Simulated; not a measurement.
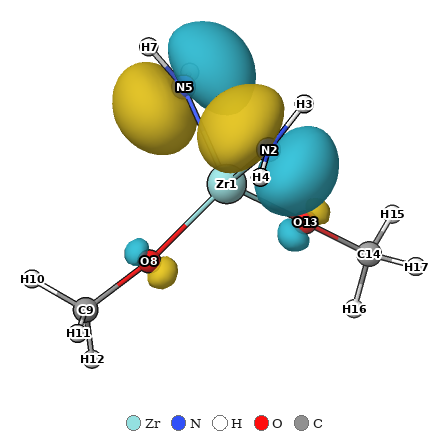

Figure. C2H10N2O2Zr. The HOMO at ±0.15 Å⁻³ᐟ² (yellow and cyan are the two phases), seen at a tilt.

Geometry: B3LYP-D4/def2-SVP; core potentials replace the inner electrons of Zr.

Level of theory: RKS PBE0-D4/def2-TZVP.

Input

```
crystal:
  periodic: [false, false, false]
  atoms:
    - {symbol: Zr, position_ang: [0.436027, 0.219384, 0.260295]}
    - {symbol: N, position_ang: [0.491225, 1.017545, 2.157683]}
    - {symbol: H, position_ang: [1.182798, 0.801433, 2.875290]}
    - {symbol: H, position_ang: [-0.199131, 1.644833, 2.568666]}
    - {symbol: N, position_ang: [2.335412, 0.401917, -0.514271]}
    - {symbol: H, position_ang: [2.835569, -0.297444, -1.061840]}
    - {symbol: H, position_ang: [2.916337, 1.238952, -0.471524]}
    - {symbol: O, position_ang: [-0.906040, 1.266813, -0.676679]}
    - {symbol: C, position_ang: [-1.677879, 1.975633, -1.589077]}
    - {symbol: H, position_ang: [-1.047182, 2.545381, -2.297992]}
    - {symbol: H, position_ang: [-2.336189, 2.698038, -1.070909]}
    - {symbol: H, position_ang: [-2.324091, 1.299687, -2.180624]}
    - {symbol: O, position_ang: [0.058726, -1.685949, 0.205039]}
    - {symbol: C, position_ang: [-0.353782, -2.997331, 0.406246]}
    - {symbol: H, position_ang: [0.496830, -3.698449, 0.310859]}
    - {symbol: H, position_ang: [-1.118929, -3.295721, -0.335359]}
    - {symbol: H, position_ang: [-0.789704, -3.134724, 1.414196]}
basis:
  gaussian: {orbitals: def2-TZVP, initial_orbitals: start.molden}
hamiltonian: {xc: pbe0, dispersion: d4}
scf: {omitted_lower_state_checks: [starts]}
output: {forces: true, orbitals: {seedname: orbitals}}
```

Run with:

```sh
dft run in.yaml --threads 4 --pin off --events-out ev --progress --plain --max-ram 4787MiB
```

Where does this orbital lie, and at what energy?

Answer. By Hirshfeld shares it lies mainly on N5 (about 35 %), N2 (about 35 %) and Zr1 (about 10 %); largely a combination of lone pairs on N5 and N2. Its energy is −6.62 eV.

Time and hardware: the PBE0-D4/def2-TZVP single point behind this (17 atoms in its input) took 19 s of wall time on 4 threads of AMD EPYC 7571. The host was shared, so the time is rough. The program was a development build.
